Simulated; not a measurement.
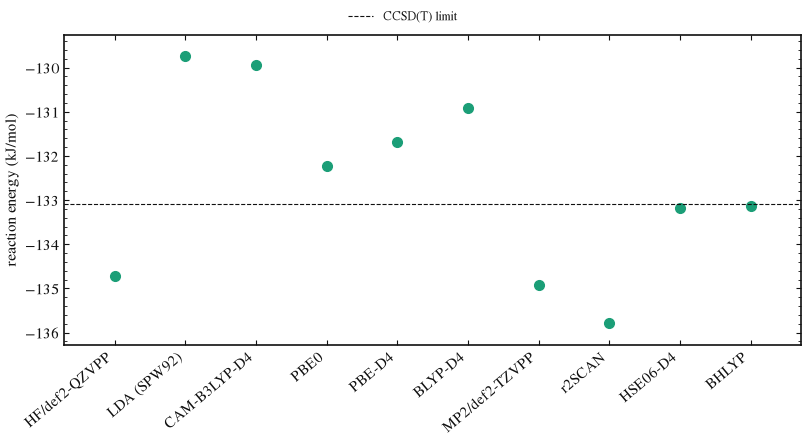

Electronic reaction energy of C₃H₉Al (C[CH2][AlH][CH3]) + CH₄S (CS) → C₂H₇AlS ([CH3][AlH][S]C) + C₂H₆ (CC) (SMILES in brackets) at several levels (functionals in def2-TZVPP unless a basis is named), isolated molecules at PBE0-D4 triple-zeta geometries, minima by their frequencies, no zero-point or thermal terms. The line is frozen-core CCSD(T) at the basis limit (MP2 extrapolated from triple and quadruple zeta, plus CCSD(T) less MP2 in a smaller set). No dispersion term is added to PBE0, r2SCAN and BHLYP. The distance of MP2/def2-TZVPP to the limit includes basis error.

### What do zero-point energy and temperature add?

Zero-point change 10.6 kJ/mol; at 298.15 K and 1 bar the CCSD(T) limit plus thermal terms gives an enthalpy of reaction of −122.8 and a free energy of −116.3 kJ/mol (harmonic PBE0-D4 modes, ideal gas).

### Which level comes closest to the line (CCSD(T) limit), and which misses most?

Closest BHLYP (−133.1 kJ/mol), against −133.1 kJ/mol; farthest LDA (SPW92) (−129.7 kJ/mol).

Note: one conformer of each flexible molecule.
